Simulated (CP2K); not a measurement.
**C2H5SSi (SMILES CC([SiH2])=S): AM1**

What is the energy change on altering one bond length of C2H5SSi at AM1? 

Program for the calculation: CP2K 2026.2.

2 further runs of the same task are left out: 1 that didn't finish, 1 set aside as unsound or not needed.

### 1 Starting point

C2H5SSi has 9 atoms, charge 0, and is taken as a doublet. SMILES: `CC([SiH2])=S`. The coordinates come from a GFN2-xTB relaxation.

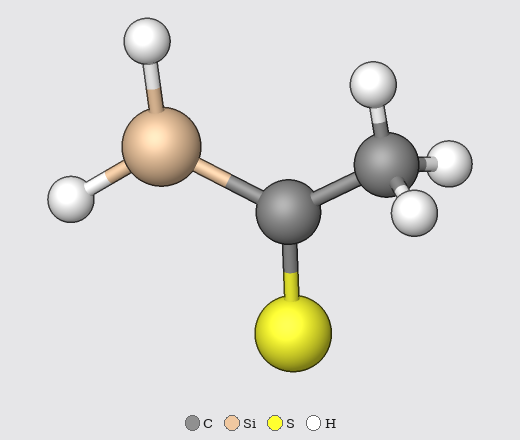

The structure, seen from a chosen angle (carbon grey, silicon light orange, sulfur yellow, hydrogen white).

### 2 Energy and gradient at AM1

File molecule.xyz:

```xyz
9

C      0.004330     1.210560    -0.513680
C     -0.392140    -0.218610    -0.298840
Si     0.368050    -1.306340     0.931750
S     -1.615490    -0.892790    -1.243720
H      0.390390     1.340510    -1.525350
H     -0.868850     1.855960    -0.418990
H      0.763420     1.530540     0.198030
H     -0.076970    -2.678200     1.053800
H      1.427260    -0.841640     1.817000
```

File calc.inp:

```
&GLOBAL
 PROJECT_NAME calc
 RUN_TYPE ENERGY_FORCE
 PRINT_LEVEL MEDIUM
&END GLOBAL
&FORCE_EVAL
 METHOD QUICKSTEP
 &DFT
  CHARGE 0
  MULTIPLICITY 2
  UNRESTRICTED_KOHN_SHAM T
  &QS
   METHOD AM1
   EPS_DEFAULT 1.0E-10
   &SE
    &COULOMB
     CUTOFF [angstrom] 50
     RC_RANGE [angstrom] 0
    &END COULOMB
    &EXCHANGE
     CUTOFF [angstrom] 50
     RC_RANGE [angstrom] 0
    &END EXCHANGE
   &END SE
  &END QS
  &POISSON
   PERIODIC NONE
   POISSON_SOLVER ANALYTIC
  &END POISSON
  &SCF
   SCF_GUESS ATOMIC
   EPS_SCF 1.0E-07
   MAX_SCF 50
   &OT ON
    MINIMIZER DIIS
    PRECONDITIONER FULL_ALL
   &END OT
   &OUTER_SCF
    EPS_SCF 1.0E-07
    MAX_SCF 5
   &END OUTER_SCF
  &END SCF
  &PRINT
   &MOMENTS
    PERIODIC F
    REFERENCE COM
    MAX_MOMENT 1
   &END MOMENTS
   &MO_CUBES
    NLUMO 1
    NHOMO -1
    WRITE_CUBE F
   &END MO_CUBES
   &HIRSHFELD OFF
   &END HIRSHFELD
  &END PRINT
 &END DFT
 &SUBSYS
  &CELL
   ABC [angstrom] 15 16.5 15.3
   PERIODIC NONE
  &END CELL
  &TOPOLOGY
   COORD_FILE_NAME molecule.xyz
   COORD_FILE_FORMAT XYZ
   &CENTER_COORDINATES
   &END CENTER_COORDINATES
  &END TOPOLOGY
 &END SUBSYS
 &PRINT
  &FORCES ON
  &END FORCES
 &END PRINT
&END FORCE_EVAL
```

Started as:

```bash
$ OMP_NUM_THREADS=1 cp2k.psmp calc.inp > calc.out
```

The program printed:

```text
CP2K| version string:                                       CP2K version 2026.2
 CP2K| Input file name                                                  calc.inp

 GLOBAL| Basis set file name                                           BASIS_SET
 GLOBAL| Potential file name                                           POTENTIAL
 GLOBAL| Coordinate file name                                       molecule.xyz
 GLOBAL| Method name                                                        CP2K
 GLOBAL| Project name                                                       calc
 GLOBAL| Run type                                                   ENERGY_FORCE
 GLOBAL| FFT library                                                       FFTW3
 GLOBAL| Diagonalization library                                       ScaLAPACK
 GLOBAL| Global print level                                               MEDIUM
 GLOBAL| Total number of message passing processes                             1
 GLOBAL| Number of threads for this process                                    1
 GLOBAL| CPU model name                                                  UNKNOWN

 CELL| Volume [angstrom^3]:                                          3786.750000
 CELL| Vector a [angstrom]:      15.000     0.000     0.000   |a| =    15.000000
 CELL| Vector b [angstrom]:       0.000    16.500     0.000   |b| =    16.500000
 CELL| Vector c [angstrom]:       0.000     0.000    15.300   |c| =    15.300000
 CELL| Angle (b,c), alpha [degree]:                                    90.000000
 CELL| Angle (a,c), beta  [degree]:                                    90.000000
 CELL| Angle (a,b), gamma [degree]:                                    90.000000
 CELL| Numerically orthorhombic:                                             YES
 CELL| Periodicity                                                          NONE

 GENERATE|  Preliminary Number of Bonds generated:                             0
 GENERATE|  Achieved consistency in connectivity generation.

                                   2008 - 2015

 SEMIEMPIRICAL|                             Coulomb Integral cutoff/taper values
 SEMIEMPIRICAL| Cutoff [a.u.]                                             94.486
 SEMIEMPIRICAL| Taper  [a.u.]                                             94.486
 SEMIEMPIRICAL| Range  [a.u.]                                              0.000

 SEMIEMPIRICAL|                            Exchange Integral cutoff/taper values
 SEMIEMPIRICAL| Cutoff [a.u.]                                             94.486
 SEMIEMPIRICAL| Taper  [a.u.]                                             94.486
 SEMIEMPIRICAL| Range  [a.u.]                                              0.000

 ATOMIC KIND INFORMATION

  1. Atomic kind: C                                     Number of atoms:       2

     Orbital Basis Set                                             Carbon_STO-6G

       Number of orbital shell sets:                                           2
       Number of orbital shells:                                               2
       Number of primitive Cartesian functions:                               12
       Number of Cartesian basis functions:                                    4
       Number of spherical basis functions:                                    4
       Norm type:                                                              2

     AE Potential information for                                         Carbon
       Gaussian exponent of the core charge distribution:               3.373250
       Electronic configuration (s p d ...):                       2   2   0   0

  2. Atomic kind: Si                                    Number of atoms:       1

     Orbital Basis Set                                            Silicon_STO-6G

       Number of orbital shell sets:                                           2
       Number of orbital shells:                                               2
       Number of primitive Cartesian functions:                               12
       Number of Cartesian basis functions:                                    4
       Number of spherical basis functions:                                    4
       Norm type:                                                              2

     AE Potential information for                                        Silicon
       Gaussian exponent of the core charge distribution:               1.623245
       Electronic configuration (s p d ...):                       2   2   0   0

  3. Atomic kind: S                                     Number of atoms:       1

     Orbital Basis Set                                             Sulfur_STO-6G

       Number of orbital shell sets:                                           2
       Number of orbital shells:                                               2
       Number of primitive Cartesian functions:                               12
       Number of Cartesian basis functions:                                    4
       Number of spherical basis functions:                                    4
       Norm type:                                                              2

     AE Potential information for                                         Sulfur
       Gaussian exponent of the core charge distribution:               1.922338
       Electronic configuration (s p d ...):                       2   4   0   0

  4. Atomic kind: H                                     Number of atoms:       5

     Orbital Basis Set                                           Hydrogen_STO-6G

       Number of orbital shell sets:                                           1
       Number of orbital shells:                                               1
       Number of primitive Cartesian functions:                                6
       Number of Cartesian basis functions:                                    1
       Number of spherical basis functions:                                    1
       Norm type:                                                              2

     AE Potential information for                                       Hydrogen
       Gaussian exponent of the core charge distribution:              12.500000
       Electronic configuration (s p d ...):                       1   0   0   0

 MOLECULE KIND INFORMATION

 All atoms are their own molecule, skipping detailed information

 TOTAL NUMBERS AND MAXIMUM NUMBERS

  Total number of            - Atomic kinds:                                   4
                             - Atoms:                                          9
                             - Shell sets:                                    13
                             - Shells:                                        13
                             - Primitive Cartesian functions:                 78
                             - Cartesian basis functions:                     21
                             - Spherical basis functions:                     21

  Maximum angular momentum of the orbital basis functions:                     1

 MODULE QUICKSTEP: ATOMIC COORDINATES IN ANGSTROM

   Atom Kind Element         X             Y             Z       Z(eff)     Mass
      1    1 C     6      7.598445      9.871680      6.990495   4.0000  12.0107
      2    1 C     6      7.201975      8.442510      7.205335   4.0000  12.0107
      3    2 Si   14      7.962165      7.354780      8.435925   4.0000  28.0855
[... 5 lines of this table left out ...]
      9    4 H     1      9.021375      7.819480      9.321175   1.0000   1.0079

 SCF PARAMETERS         Density guess:                                    ATOMIC
                        --------------------------------------------------------
                        max_scf:                                              50
                        max_scf_history:                                       0
                        max_diis:                                              4
                        --------------------------------------------------------
                        eps_scf:                                        1.00E-07
                        eps_scf_history:                                0.00E+00
                        eps_diis:                                       0.00E+00
                        eps_eigval:                                     1.00E-05
                        --------------------------------------------------------
                        level_shift [a.u.]:                             0.000000
                        --------------------------------------------------------
                        Outer loop SCF in use
                        No variables optimised in outer loop
                        eps_scf                                         1.00E-07
                        max_scf                                                5
                        No outer loop optimization
                        step_size                                       5.00E-01

 PW_GRID| Information for grid number                                          1
 PW_GRID| Cutoff [a.u.]                                                      1.0
 PW_GRID| spherical cutoff:                                                   NO
 PW_GRID|   Bounds   1             -7       7                Points:          15
 PW_GRID|   Bounds   2             -7       7                Points:          15
 PW_GRID|   Bounds   3             -7       7                Points:          15
 PW_GRID| Volume element (a.u.^3)   7.572         Volume (a.u.^3)     25554.2560
 PW_GRID| Grid span                                                    FULLSPACE

 POISSON| Solver                                                        ANALYTIC
 POISSON| Periodicity                                                       NONE

 Extrapolation method: initial_guess

 Spin 1

 Number of electrons:                                                         12
 Number of occupied orbitals:                                                 12
 Number of molecular orbitals:                                                12

 Spin 2

 Number of electrons:                                                         11
 Number of occupied orbitals:                                                 11
 Number of molecular orbitals:                                                11

 Number of orbital functions:                                                 21
 Number of independent orbital functions:                                     21

 SCF WAVEFUNCTION OPTIMIZATION

  ----------------------------------- OT ---------------------------------------
  Minimizer      : DIIS                : direct inversion
                                         in the iterative subspace
                                         using   7 DIIS vectors
                                         safer DIIS on
  Preconditioner : FULL_ALL            : diagonalization, state selective
  Precond_solver : DEFAULT
  stepsize       :    0.15000000                  energy_gap     :    0.08000000
  eps_taylor     :   0.10000E-15                  max_taylor     :             4
  ----------------------------------- OT ---------------------------------------

  Step     Update method      Time    Convergence         Total energy    Change
  ------------------------------------------------------------------------------
     1 OT DIIS     0.15E+00    0.0     0.18491590       -18.4146626442 -1.84E+01
     2 OT DIIS     0.15E+00    0.0     0.12151476       -20.2953852920 -1.88E+00
     3 OT DIIS     0.15E+00    0.0     0.08590975       -21.0873908362 -7.92E-01
[... 46 lines of this table left out ...]
    50 OT SD       0.15E+00    0.0     0.00133507       -22.0871973998 -1.35E-04

  Leaving inner SCF loop after reaching    50 steps.

  Core-core repulsion energy [eV]:                           1234.56209718584273
  Core Hamiltonian energy [eV]:                              -917.70944721792443
  Two-electron integral energy [eV]:                        -1835.75171345844524
  Electronic energy [eV]:                                   -1835.58530394714694

  Total energy [eV]:                                         -601.02320676130444

  Atomic reference energy [eV]:                               603.04503345251123
  Heat of formation [kcal/mol]:                                46.62443481443022

  outer SCF iter =    1 RMS gradient =   0.13E-02 energy =        -22.0871973998

  ----------------------------------- OT ---------------------------------------
  Minimizer      : DIIS                : direct inversion
                                         in the iterative subspace
                                         using   7 DIIS vectors
                                         safer DIIS on
  Preconditioner : FULL_ALL            : diagonalization, state selective
  Precond_solver : DEFAULT
  stepsize       :    0.15000000                  energy_gap     :    0.08000000
  eps_taylor     :   0.10000E-15                  max_taylor     :             4
  ----------------------------------- OT ---------------------------------------

  Step     Update method      Time    Convergence         Total energy    Change
  ------------------------------------------------------------------------------
     1 OT DIIS     0.15E+00    0.0     0.00183587       -22.0873243179 -1.27E-04
     2 OT DIIS     0.15E+00    0.0     0.00175214       -22.0875624240 -2.38E-04
     3 OT DIIS     0.15E+00    0.0     0.00159498       -22.0885072334 -9.45E-04
[... 27 lines of this table left out ...]
    31 OT DIIS     0.15E+00    0.0     0.00000008       -22.0945020675 -1.15E-10

  *** SCF run converged in    31 steps ***

  Core-core repulsion energy [eV]:                           1234.56209718584273
  Core Hamiltonian energy [eV]:                              -915.90251597458064
  Two-electron integral energy [eV]:                        -1839.76311617936926
  Electronic energy [eV]:                                   -1835.78407406426527

  Total energy [eV]:                                         -601.22197687842265

  Atomic reference energy [eV]:                               603.04503345251123
  Heat of formation [kcal/mol]:                                42.04068665790316

  outer SCF iter =    2 RMS gradient =   0.83E-07 energy =        -22.0945020675
  outer SCF loop converged in   2 iterations or   81 steps

 POPULATION ANALYSIS

 # Atom  Element  Kind  Atomic population (alpha,beta)   Net charge  Spin moment
      1     C        1           2.062214     2.073826    -0.136039    -0.011612
      2     C        1           2.621326     1.982517    -0.603843     0.638808
      3     Si       2           1.239826     2.253896     0.506278    -1.014070
[... 5 lines of this table left out ...]
      9     H        4           0.595440     0.515620    -0.111060     0.079821
 # Total charge and spin        12.000000    11.000000    -0.000000

 SE_DIPOLE| Dipole type                                             non-periodic
 SE_DIPOLE| Moment [a.u.]          -0.08606037      -0.27657076       0.03478594
 SE_DIPOLE| Moment [Debye]         -0.21874361      -0.70297270       0.08841702
 SE_DIPOLE| Derivative [a.u.]       0.00000000       0.00000000       0.00000000

 *** WARNING in qs_scf_post_se.F:140 :: Printing of MO cube files not ***
 *** implemented for Semi-Empirical method.                           ***

 ENERGY| Total FORCE_EVAL ( QS ) energy [hartree]            -22.094502067512138

 FORCES| Atomic forces [hartree/bohr]
 FORCES|   Atom     x               y               z               |f|
 FORCES|      1 -1.28021866E-02 -4.35523019E-02  5.20060338E-03   4.56918511E-02
 FORCES|      2 -1.06860738E-02 -2.61469114E-02  1.97187608E-04   2.82469827E-02
 FORCES|      3 -1.73885010E-02  3.22250563E-02 -3.12820381E-02   4.81599432E-02
[... 6 lines of this table left out ...]
 FORCES| Sum    -4.61436445E-16 -5.68989300E-16 -2.49800181E-16
 FORCES| Total atomic force                                       7.73997769E-16

 MEMORY| Estimated peak process memory [MiB]                                 139

 -------------------------------------------------------------------------------
 ----                             MULTIGRID INFO                            ----
 -------------------------------------------------------------------------------
 total grid count     :          1806              cutoff [a.u.]            1.00

 -------------------------------------------------------------------------------
 -                                                                             -
 -                                T I M I N G                                  -
 -                                                                             -
 -------------------------------------------------------------------------------
 SUBROUTINE                       CALLS  ASD         SELF TIME        TOTAL TIME
                                MAXIMUM       AVERAGE  MAXIMUM  AVERAGE  MAXIMUM
 CP2K                                 1  1.0    0.004    0.004    1.671    1.671
 qs_forces                            1  2.0    0.000    0.000    1.660    1.660
 qs_energies                          1  3.0    0.000    0.000    1.656    1.656
 scf_env_do_scf                       1  4.0    0.000    0.000    1.652    1.652
 scf_env_do_scf_inner_loop           81  5.0    0.005    0.005    1.628    1.628
 qs_scf_new_mos                      81  6.0    0.000    0.000    1.504    1.504
 qs_scf_loop_do_ot                   81  7.0    0.001    0.001    1.503    1.503
 ot_scf_mini                         81  8.0    0.001    0.001    1.437    1.437
 dbcsr_multiply_generic            3612 11.3    0.084    0.084    1.303    1.303
 ot_mini                             81  9.0    0.001    0.001    1.004    1.004
 qs_ot_get_derivative               162 10.0    0.001    0.001    0.779    0.779
 qs_ot_get_derivative_diag          151 11.0    0.003    0.003    0.561    0.561
 make_m2s                          7224 12.3    0.041    0.041    0.541    0.541
 multiply_cannon                   3612 12.3    0.205    0.205    0.354    0.354
 qs_ot_get_p                        166  9.0    0.001    0.001    0.312    0.312
 -------------------------------------------------------------------------------

 -------------------------------------------------------------------------------
```

Run time: 2 s. Hardware: 1 thread of Arm Neoverse N1, shared host; peak memory 0.14 GiB.

(Continued in part 2 of 2.)
